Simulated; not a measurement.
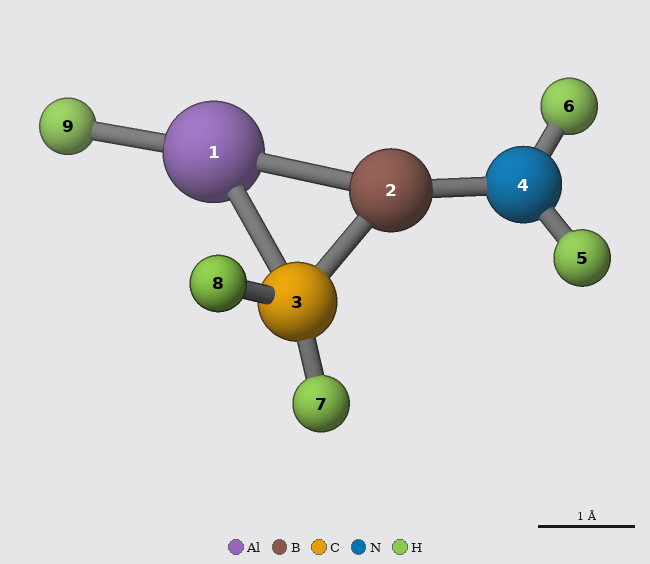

Numbered structure. Computed geometry: PBE0-D4/def2-TZVP optimisation. No frequency run is at hand to confirm it as a minimum.

Give these bond angles: B2–Al1–C3, B2–Al1–H9, C3–Al1–H9, Al1–B2–C3, Al1–B2–N4, C3–B2–N4, Al1–C3–B2, Al1–C3–H7, Al1–C3–H8, B2–C3–H7, B2–C3–H8, B2–N4–H5, B2–N4–H6.

| angle | degrees |
| --- | --- |
| B2–Al1–C3 | 45.1 |
| B2–Al1–H9 | 174.1 |
| C3–Al1–H9 | 131.0 |
| Al1–B2–C3 | 66.9 |
| Al1–B2–N4 | 150.1 |
| C3–B2–N4 | 132.9 |
| Al1–C3–B2 | 68.0 |
| Al1–C3–H7 | 151.0 |
| Al1–C3–H8 | 79.7 |
| B2–C3–H7 | 126.8 |
| B2–C3–H8 | 115.4 |
| B2–N4–H5 | 122.8 |
| B2–N4–H6 | 123.2 |

Cost: a run of the PBE0-D4/def2-TZVP calculation behind this (9 atoms in its input) took 42 s (wall time) on 2 threads of Intel Xeon Platinum 8259CL. The host was shared with other jobs. The program was a development build.
